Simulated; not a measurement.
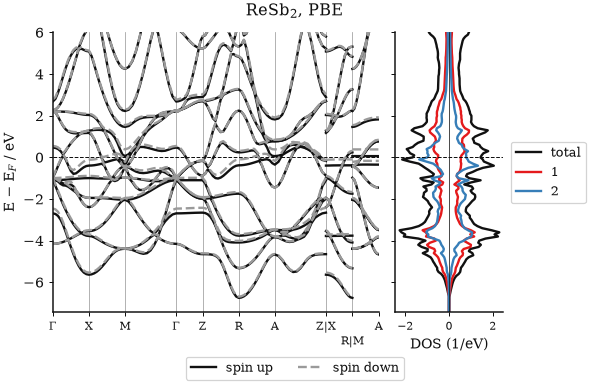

Band structure and density of states. Energies are counted from the Fermi level. The partial curves are projected on Löwdin-orthogonalised atomic shells. Spin-down states are drawn negative.

Structure: ReSb$_{2}$, space group P4/mmm, 3 atoms in the cell; a = 3.83 Å, b = 3.83 Å, c = 5.23 Å, α = 90.00°, β = 90.00°, γ = 90.00°.

Computed with an electronic-structure code: DFT PBE, scalar-relativistic, plane waves, PAW, spin-polarised, 12×12×10 k mesh, 420 eV cutoff, Gaussian smearing of 0.1 eV.

**The numbered curves are projections. Which is which? The candidates: Re 5d, Sb 5p.**

1 is Sb 5p; 2 is Re 5d.

**Does this material conduct, going by its bands?**

A metal: 4 spin-up and 4 spin-down bands cross the Fermi level along this path.

The structure is an invented one, so it need not be a known or stable phase. Spin-orbit coupling is left out, which matters for Re.

The run behind this (3 atoms in its input, 2 SCF iterations) needed 3 min (wall time) on one thread of Arm Neoverse N1, with a peak memory of 0.73 GiB. The host was shared, and the program was a development build.
